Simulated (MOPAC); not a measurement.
# CH2ClNSi (SMILES ClC1=N[SiH2]1) at MNDO

What is the electrostatic solvation energy at fixed shape (COSMO, dmf) of CH2ClNSi at MNDO? 

Program for the calculation: MOPAC 23.2.5.

4 further runs of the same task are left out: 1 that didn't finish, 3 set aside as unsound or not needed.

## (1) The molecule

CH2ClNSi: 6 atoms, total charge 0, spin state singlet. As SMILES, `ClC1=N[SiH2]1`. The coordinates come from a GFN2-xTB relaxation.

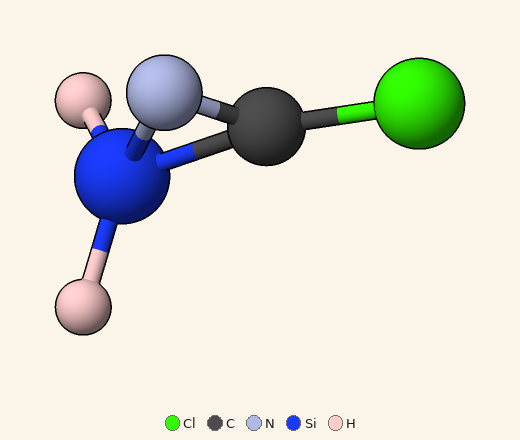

Viewed from a chosen angle; chlorine green, carbon dark grey, nitrogen light blue, silicon blue, hydrogen pink.

## (2) Energy and forces at MNDO

Input file ch2clnsi.mop:

```
MNDO 1SCF BONDS DISP GRADIENTS AUX(PRECISION=6) THREADS=1
CH2ClNSi

Cl -1.227950 1 -2.302010 1 0.037280 1
C -0.294360 1 -0.909660 1 0.033030 1
N 0.981180 1 -0.764130 1 0.138200 1
Si 0.215960 1 0.855640 1 -0.035560 1
H 0.274370 1 1.478820 1 -1.337750 1
H 0.050810 1 1.641330 1 1.164800 1
```

On the command line:

```sh
$ mopac ch2clnsi.mop
```

ch2clnsi.out, cut to the lines that bear on the results:

```text
MOPAC v23.2.5
MNDO CALCULATION RESULTS
[...]
           Empirical Formula: C H2 N Cl Si  =     6 atoms
      MOLECULAR POINT GROUP   :   Cs
[...]
     SCF FIELD WAS ACHIEVED
[...]
                              SUM =         47.56885 KCAL/MOL = FINAL HEAT OF FORMATION
          TOTAL ENERGY            =       -803.56038 EV
          ELECTRONIC ENERGY       =      -1915.92201 EV
          CORE-CORE REPULSION     =       1112.36163 EV
          COSMO AREA              =        119.29 SQUARE ANGSTROMS
          COSMO VOLUME            =        107.77 CUBIC ANGSTROMS
          GRADIENT NORM           =         93.36159          =       38.11471 PER ATOM
          IONIZATION POTENTIAL    =          9.196706 EV
          HOMO LUMO ENERGIES (EV) =         -9.197  0.276
          NO. OF FILLED LEVELS    =         11
          MOLECULAR WEIGHT        =         91.5720         POINT GROUP:  Cs
[...]
                             CARTESIAN COORDINATES
   1   Cl       -1.227950000    -2.302010000     0.037280000
   2    C       -0.294360000    -0.909660000     0.033030000
   3    N        0.981180000    -0.764130000     0.138200000
   4   Si        0.215960000     0.855640000    -0.035560000
   5    H        0.274370000     1.478820000    -1.337750000
   6    H        0.050810000     1.641330000     1.164800000
           Empirical Formula: C H2 N Cl Si  =     6 atoms
      MOLECULAR POINT GROUP   :   Cs
[...]
              NET ATOMIC CHARGES AND DIPOLE CONTRIBUTIONS
  ATOM NO.   TYPE          CHARGE      No. of ELECS.   s-Pop       p-Pop
    1         Cl          -0.040436        7.0404     1.97615     5.06429
    2          C          -0.264820        4.2648     1.36288     2.90194
    3          N          -0.438282        5.4383     1.81980     3.61848
    4         Si           1.243652        2.7563     1.04307     1.71328
    5          H          -0.250035        1.2500     1.25003
    6          H          -0.250079        1.2501     1.25008
 DIPOLE           X         Y         Z       TOTAL
 POINT-CHG.    -0.553     4.576    -0.345     4.623
 HYBRID        -0.352    -0.783     0.020     0.859
 SUM           -0.905     3.794    -0.325     3.913
[...]
 * JOB ENDED NORMALLY *
[...]
```

It took 0.04 s on 1 thread of Arm Neoverse N1, shared host.

## (3) Energy and gradient at MNDO (COSMO dmf)

Input file run.mop:

```
MNDO BONDS ITRY=100 SHIFT=-5 DISP 1SCF EPS=37.2 GRADIENTS AUX(PRECISION=6) THREADS=1
CH2ClNSi, MNDO
ClC1=N[SiH2]1
Cl
C 1 r2
N 2 r3 1 a3
Si 3 r4 2 a4 1 d4
H 4 r5 3 a5 2 d5
H 4 r6 5 a6 3 d6

r2 1.676379
r3 1.288116
a3 130.173290
r4 1.799836
a4 70.900080
d4 179.905190
r5 1.444806
a5 117.257900
d5 -101.330780
r6 1.444108
a6 121.273120
d6 156.309660
```

On the command line:

```sh
$ mopac run.mop
```

run.out, cut to the lines that bear on the results:

```text
MOPAC v23.2.5
MNDO CALCULATION RESULTS
[...]
           Empirical Formula: C H2 N Cl Si  =     6 atoms
      MOLECULAR POINT GROUP   :   Cs
[...]
     SCF FIELD WAS ACHIEVED
[...]
                              SUM =         38.12451 KCAL/MOL = FINAL HEAT OF FORMATION
          VAN DER WAALS AREA      =        119.29 SQUARE ANGSTROMS
          TOTAL ENERGY            =       -803.96992 EV
          ELECTRONIC ENERGY       =       -735.97275 EV
          CORE-CORE REPULSION     =        -67.99717 EV
          DIELECTRIC ENERGY       =         -0.51525 EV
          COSMO AREA              =        119.29 SQUARE ANGSTROMS
          COSMO VOLUME            =        107.84 CUBIC ANGSTROMS
          GRADIENT NORM           =         80.22084          =       32.75002 PER ATOM
          IONIZATION POTENTIAL    =          9.238072 EV
          HOMO LUMO ENERGIES (EV) =         -9.238  0.589
          NO. OF FILLED LEVELS    =         11
[...]
                             CARTESIAN COORDINATES
   1   Cl        0.000000000     0.000000000     0.000000000
   2    C        1.676379000     0.000000000     0.000000000
   3    N        2.507344632     0.984245370     0.000000000
   4   Si        3.426959890    -0.562916382     0.002814316
   5    H        3.980384889    -1.001458046     1.263316737
   6    H        3.984513826    -1.003233727    -1.254445467
           Empirical Formula: C H2 N Cl Si  =     6 atoms
      MOLECULAR POINT GROUP   :   Cs
[...]
              NET ATOMIC CHARGES AND DIPOLE CONTRIBUTIONS
  ATOM NO.   TYPE          CHARGE      No. of ELECS.   s-Pop       p-Pop
    1         Cl          -0.088827        7.0888     1.97582     5.11300
    2          C          -0.264385        4.2644     1.38474     2.87964
    3          N          -0.581532        5.5815     1.81463     3.76690
    4         Si           1.466862        2.5331     1.03544     1.49769
    5          H          -0.265772        1.2658     1.26577
    6          H          -0.266346        1.2663     1.26635
 DIPOLE           X         Y         Z       TOTAL
 POINT-CHG.     4.834    -4.153     0.012     6.373
 HYBRID        -0.943     0.322    -0.003     0.996
 SUM            3.891    -3.832     0.009     5.461
[...]
 * JOB ENDED NORMALLY *
[...]
```

It took 0.04 s on 1 thread of Arm Neoverse N1, shared host.

## (4) Results

At MNDO:

```
                                            quantity          value
                             gas phase: total energy   -29.53030 Eh
                            gas phase: dipole moment         3.91 D
                              gas phase: HOMO energy       -9.20 eV
                              gas phase: LUMO energy        0.28 eV
                            gas phase: HOMO–LUMO gap        9.47 eV
gas phase: heat of formation at this unrelaxed shape  47.6 kcal/mol
                 gas phase: largest force on an atom     2.916 eV/Å
                            COSMO, dmf: total energy   -29.54535 Eh
                           COSMO, dmf: dipole moment         5.46 D
                             COSMO, dmf: HOMO energy       -9.24 eV
                             COSMO, dmf: LUMO energy        0.59 eV
                           COSMO, dmf: HOMO–LUMO gap        9.83 eV
                       COSMO, dmf: heat of formation  38.1 kcal/mol
    energy change from gas to solvent at fixed shape      -0.410 eV
```

In words: The solvent model (COSMO, dmf) lowers the energy by 0.41 eV (−9.4 kcal/mol) at the same shape. It holds the electrostatic part alone, without cavity or dispersion terms. The largest force (gas phase) is 2.92 eV/Å: the shape isn't a stationary point for this species at this level.
